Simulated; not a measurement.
# Density of states of amorphous Si₀.₁₂₅Ge₀.₈₇₅ by PBEsol, PBE and r²SCAN

Amorphous Si₀.₁₂₅Ge₀.₈₇₅. The cell has 72 atoms. It was melted and quenched with a classical force field, then relaxed with PBE. The same atoms were then run with PBEsol, PBE and r²SCAN, each at the Γ point alone. Each curve has its zero at its own highest filled level.

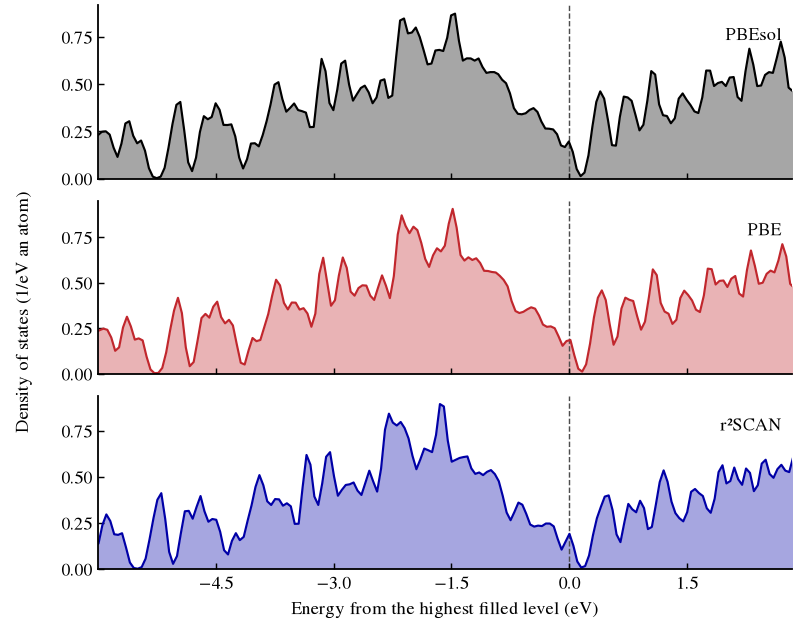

| functional | gap (eV) |
| --- | --- |
| PBEsol | 0.31 |
| PBE | 0.31 |
| r²SCAN | 0.33 |

From PBEsol to r²SCAN the gap grows by 0.02 eV, from 0.31 to 0.33 eV.

Values given without a source come from calculations.

What the underlying runs cost (SCF and DOS, SiGe7, 72 atoms, k-mesh 1×1×1), all on 4 threads of Arm Neoverse V2, shared host:

| level | cutoff | wall time |
| --- | --- | --- |
| PBE | 420 eV | 42 s |
| r2SCAN | 500 eV | 84 s |
| PBEsol | 420 eV | 39 s |
